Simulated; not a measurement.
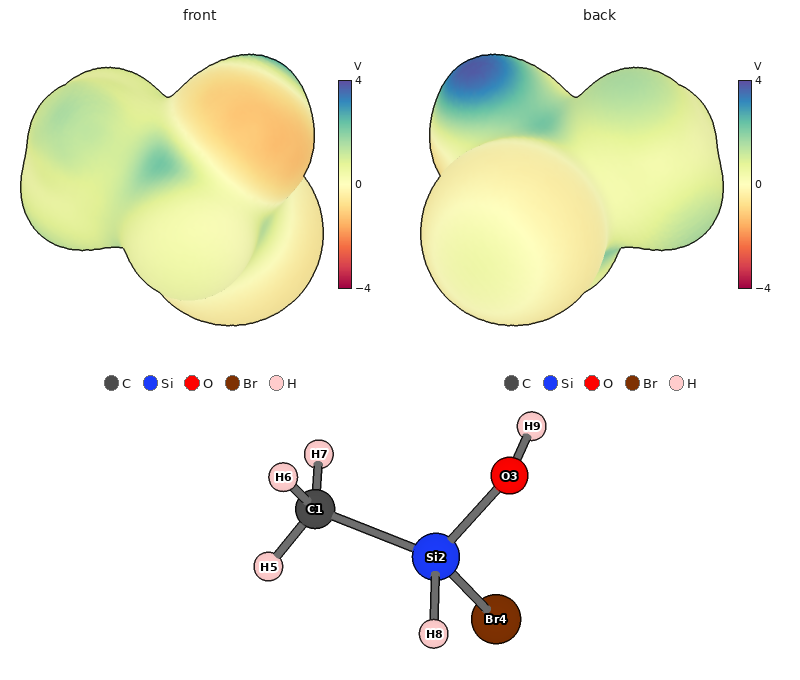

CH$_{5}$BrOSi (SMILES C[SiH](O)Br). The electrostatic potential painted on the density surface at 0.004 e/bohr³, seen from the front and from behind; red is negative and blue positive. The bare structure is drawn below in the same view.

Geometry: PBE0-D4/def2-TZVP.

Computed with RKS PBE0-D4/def2-TZVPP.

```xyz
9

C    -0.5161    1.0113   -0.3653
Si   -0.0628   -0.6541    0.3075
O     1.3692   -0.6682    1.0998
Br    0.0170   -2.0777   -1.4141
H    -1.4938    0.9725   -0.8510
H    -0.5585    1.7429    0.4461
H     0.2151    1.3507   -1.1025
H    -1.0549   -1.1725    1.2708
H     2.1733   -0.5513    0.5916
```

Which sites attract a positive test charge, and which a negative one?

Answer. A positive charge is drawn to the negative regions and a negative charge to the positive ones. The most negative region (about −1.3 V) lies over O3, the most positive (about +3.7 V) over H9. Br4 shows a σ-hole: about +0.4 V at the tip opposite its bond, against about −0.4 V on its flanks. O3 is a likely acceptor of a hydrogen bond.

Time and hardware: a run of the PBE0-D4/def2-TZVPP single point behind this (9 atoms in its input) needed 1.1 s on 4 threads of AMD EPYC 9R45. The command was `dft run in.yaml --threads 4 --pin off --events-out ev --progress --plain --max-ram 10444MiB`. The host was shared with other jobs. The program was a development build.
